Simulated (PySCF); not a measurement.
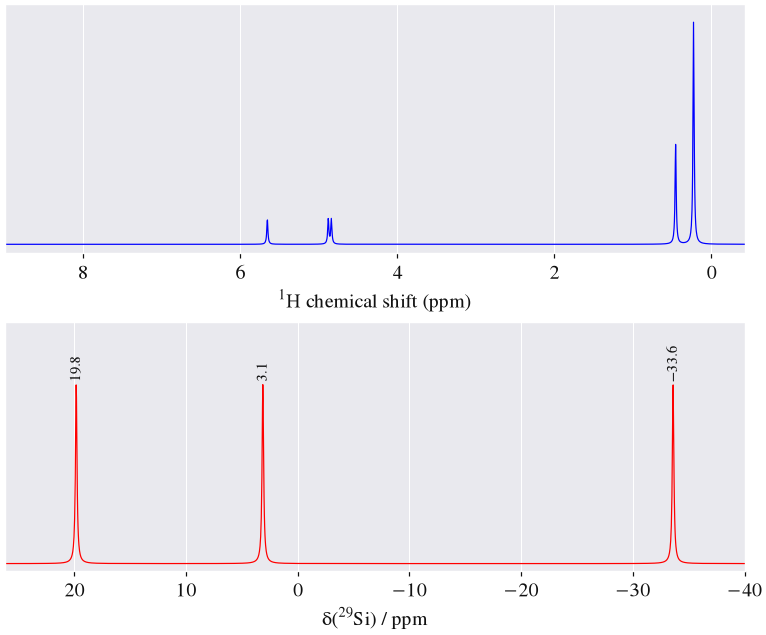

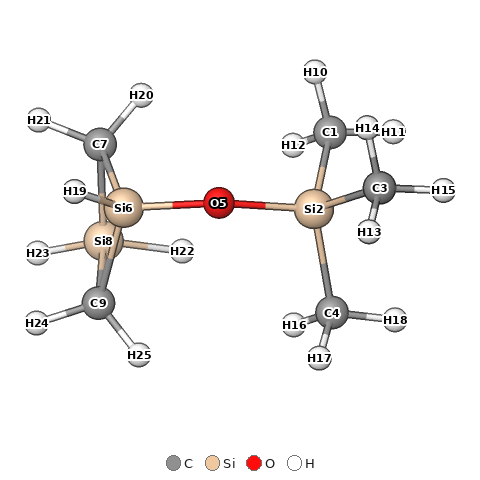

Spectrum and numbered structure of C₅H₁₆OSi₃, SMILES C[Si](C)(C)O[SiH]1C[SiH2]C1. GIAO shifts, mPW1PW91/pcSseg-1 in PySCF 2.14.0, at a PBE0-D3(BJ)/def2-SVP geometry (no frequency check), against TMS for ¹H and TMS for ²⁹Si computed at the same level. Gas phase, fully decoupled, line heights follow the number of nuclei, widths are arbitrary (no quadrupolar broadening); values of one conformer, averaged over nuclei that symmetry or rotation about single bonds exchange, these motions taken as fast; other conformers aren't averaged in.

Assign the ¹H signals to the numbered atoms.

| δ (ppm) | nuclei | atoms |
| --- | --- | --- |
| 5.65 | 1 | H19 |
| 4.88 | 1 | H23 |
| 4.84 | 1 | H22 |
| 0.45 | 4 | H20, H21, H24, H25 |
| 0.23 | 9 | H10, H11, H12, H13, H14, H15, H16, H17, H18 |

The order of signals that lie close, as those under 0.08 ppm apart, is within the error of the method.

Assign the ²⁹Si signals to the numbered atoms.

```
δ (ppm)  nuclei  atoms
   19.8       1    Si2
    3.1       1    Si6
  −33.6       1    Si8
```

Cost: the mPW1PW91/pcSseg-1 NMR shielding run behind this (25 atoms in its input) took 1.7 min of wall time on one thread of Arm Neoverse N1, with a peak memory of 1.4 GiB. The host was shared with other jobs.
